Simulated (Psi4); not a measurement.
# BSiH5 (BH2(SiH3)): FNO-CCSD(T)/aug-cc-pVDZ (occ tolerance 3e-05, sweep point 4)

What is the energy change on altering one bond length of BSiH5 (BH2(SiH3)) at FNO-CCSD(T)/aug-cc-pVDZ (occ tolerance 3e-05, sweep point 4)? Input form: a Python script.

The calculation is run with Psi4 1.11.

## 1. Starting point

BSiH5 has 7 atoms, charge 0, and is taken as a singlet. As SMILES, `[H]B([H])[SiH3]`. The coordinates come from a GFN2-xTB relaxation.

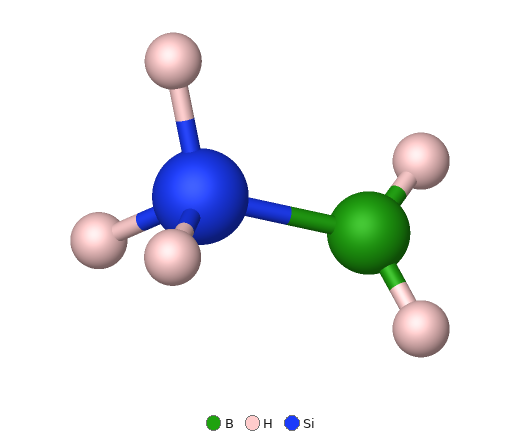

The structure, seen from a chosen angle (boron green, hydrogen pink, silicon blue).

## 2. The energy at FNO-CCSD(T)/aug-cc-pVDZ (occ tolerance 3e-05, sweep point 4)

The input, run.py:

```python
import psi4

psi4.set_memory(1600000000)
psi4.set_num_threads(1)
psi4.core.set_output_file('bh5si.out', False)

mol = psi4.geometry("""
0 1
B      0.595540     1.038560     0.005960
H      1.765140     1.076930     0.027400
H      0.039220     2.066980    -0.048000
Si    -0.377680    -0.657970     0.018400
H     -1.713750    -0.605710     0.632990
H      0.300530    -1.764180     0.713070
H     -0.608990    -1.154610    -1.349820
units angstrom
symmetry c1
""")

options = {'basis': 'aug-cc-pVDZ', 'reference': 'rhf', 'puream': True, 'scf_type': 'pk', 'num_frozen_docc': 6, 'occ_tolerance': 3e-05}
psi4.set_options(options)

result, w = psi4.energy('fno-ccsd(t)', return_wfn=True)
print(f'fno-ccsd(t) energy: {result:.10f} Eh')
for k, v in sorted(psi4.core.scalar_variables().items()):
    print(f'{k:45s} {v:18.10f}')
```

Run with:

```sh
$ python run.py
```

bh5si.out:

```text
[...]
  Running in c1 symmetry.
[...]
  Nuclear repulsion =   48.520134215931222
[...]
  Multiplicity = 1
[...]
  Nalpha       = 12
  Nbeta        = 12
[...]
    Number of basis functions: 95
[...]
   @RHF iter   1:  -316.42741658802538   -7.36532e-01   1.90372e-03 DIIS/ADIIS
[...]
   @RHF iter  10:  -316.47714805288649   -1.48361e-11   7.57629e-09 DIIS
[...]
    Orbital Energies [Eh]
    ---------------------
    Doubly Occupied:
       1A    -68.759515     2A     -7.618039     3A     -6.112465
       4A     -4.218447     5A     -4.218184     6A     -4.217960
       7A     -0.759435     8A     -0.662409     9A     -0.519339
      10A     -0.475709    11A     -0.460109    12A     -0.431914
[...]
  @RHF Final Energy:  -316.47714805288649
   => Energetics <=
    Nuclear Repulsion Energy =             48.5201342159312219
    One-Electron Energy =                -533.0875153191014988
    Two-Electron Energy =                 168.0902330502838424
    Total Energy =                       -316.4771480528864913
[...]
 Multipole Moments:
 ------------------------------------------------------------------------------------
     Multipole            Electronic (a.u.)      Nuclear  (a.u.)        Total (a.u.)
 ------------------------------------------------------------------------------------
 L = 1.  Multiply by 2.5417464519 to convert [e a0] to [Debye]
 Dipole X            :          0.5676263           -0.4196213            0.1480049
 Dipole Y            :          0.9913871           -0.7339289            0.2574582
 Dipole Z            :          0.0853251           -0.0755342            0.0097909
 Magnitude           :                                                    0.2971297
[...]
      * MP2 total energy:                   -316.674243270171
[...]
      * MP2 total energy:                   -316.674243270171
[...]
      * MP3 total energy:                   -316.712623900397
[...]
      * CCSD total energy:                  -316.720529365556
[...]
      * CCSD(T) total energy                -316.726142548228
[...]
```

It took 11 s on 1 thread of AMD EPYC 9R45 (Zen 5), shared host; peak memory 0.69 GiB.

## 3. The distorted shape

The input, bh5si.py:

```python
import psi4

psi4.set_memory('1600 MB')
psi4.set_num_threads(1)
psi4.core.set_output_file('output.dat', False)

m = psi4.geometry("""
0 1
B      0.780588     1.435873     1.100538
H      1.950188     1.474243     1.121978
H      0.224268     2.464293     1.046578
Si    -0.192632    -0.260657     1.112978
H     -1.528702    -0.208397     1.727568
H      0.485578    -1.366867     1.807648
H     -0.608990    -1.154610    -1.349820
units angstrom
symmetry c1
""")

psi4.set_options({
    'basis': 'aug-cc-pVDZ',
    'puream': True,
    'scf_type': 'pk',
    'num_frozen_docc': 6,
    'occ_tolerance': 3e-05,
})

e_tot = psi4.energy('fno-ccsd(t)', molecule=m)
print('E =', round(e_tot, 9))
```

Run with:

```sh
$ python bh5si.py
```

output.dat:

```text
[...]
  Running in c1 symmetry.
[...]
  Nuclear repulsion =   45.850630346604973
[...]
  Multiplicity = 1
[...]
  Nalpha       = 12
  Nbeta        = 12
[...]
    Number of basis functions: 95
[...]
   @RHF iter   1:  -316.18019459360994   -7.39367e-01   3.23815e-03 ADIIS/DIIS
[...]
   @RHF iter  11:  -316.35273520276888   -1.07377e-10   9.35931e-09 DIIS
[...]
    Orbital Energies [Eh]
    ---------------------
    Doubly Occupied:
       1A    -68.831901     2A     -7.641001     3A     -6.176326
       4A     -4.281948     5A     -4.281484     6A     -4.281240
       7A     -0.770542     8A     -0.669070     9A     -0.539010
      10A     -0.487082    11A     -0.463781    12A     -0.334718
[...]
  @RHF Final Energy:  -316.35273520276888
   => Energetics <=
    Nuclear Repulsion Energy =             45.8506303466049729
    One-Electron Energy =                -526.8905285819326991
    Two-Electron Energy =                 164.6871630325588285
    Total Energy =                       -316.3527352027688835
[...]
 Multipole Moments:
 ------------------------------------------------------------------------------------
     Multipole            Electronic (a.u.)      Nuclear  (a.u.)        Total (a.u.)
 ------------------------------------------------------------------------------------
 L = 1.  Multiply by 2.5417464519 to convert [e a0] to [Debye]
 Dipole X            :          0.8733201           -0.5771895            0.2961306
 Dipole Y            :          1.6534827           -1.0722405            0.5812422
 Dipole Z            :          1.9733966           -1.0075663            0.9658303
 Magnitude           :                                                    1.1654887
[...]
      * MP2 total energy:                   -316.559619006613
[...]
      * MP2 total energy:                   -316.559619006613
[...]
      * MP3 total energy:                   -316.602706216045
[...]
      * CCSD total energy:                  -316.618590317705
[...]
      * CCSD(T) total energy                -316.628529218225
[...]
```

Standard output:

```text
E = -316.628529218
```

It took 11 s on 1 thread of AMD EPYC 9R45 (Zen 5), shared host; peak memory 0.7 GiB.

## 4. Outcome

At FNO-CCSD(T)/aug-cc-pVDZ (occ tolerance 3e-05, sweep point 4), 6 core orbitals frozen:

```
                                                          quantity          value
                                         first shape: total energy  -316.72614 Eh
                  first shape: HOMO energy (Hartree–Fock orbitals)      -11.75 eV
                  first shape: LUMO energy (Hartree–Fock orbitals)        1.59 eV
                first shape: HOMO–LUMO gap (Hartree–Fock orbitals)       13.34 eV
          first shape: correlation energy (6 core orbitals frozen)     -249.0 mEh
                                       first shape: (T) correction      -5.61 mEh
                                        first shape: T1 diagnostic          0.012
                                     distorted shape: total energy  -316.62853 Eh
              distorted shape: HOMO energy (Hartree–Fock orbitals)       -9.11 eV
              distorted shape: LUMO energy (Hartree–Fock orbitals)       -0.27 eV
            distorted shape: HOMO–LUMO gap (Hartree–Fock orbitals)        8.84 eV
      distorted shape: correlation energy (6 core orbitals frozen)     -275.8 mEh
                                   distorted shape: (T) correction      -9.94 mEh
                                    distorted shape: T1 diagnostic          0.033
energy change with the Si4–H7 bond stretched from 1.474 to 2.653 Å       2.656 eV
```

One bond (distorted shape) is far stretched, which a spin-restricted single reference describes badly; perturbation theory on it can break down and give far too much correlation. With the Si4–H7 bond stretched from 1.474 to 2.653 Å the energy rises by 2.66 eV (256 kJ/mol). The first shape isn't relaxed at this level, so the change isn't measured from a minimum. A restricted reference can't describe the breaking bond well at this length. The triples (first shape) make up 2.3 % of the correlation energy. The T1 diagnostic (distorted shape) of 0.033 is above the customary mark for such species, so a single reference may not serve. The triples (distorted shape) make up 3.6 % of the correlation energy.
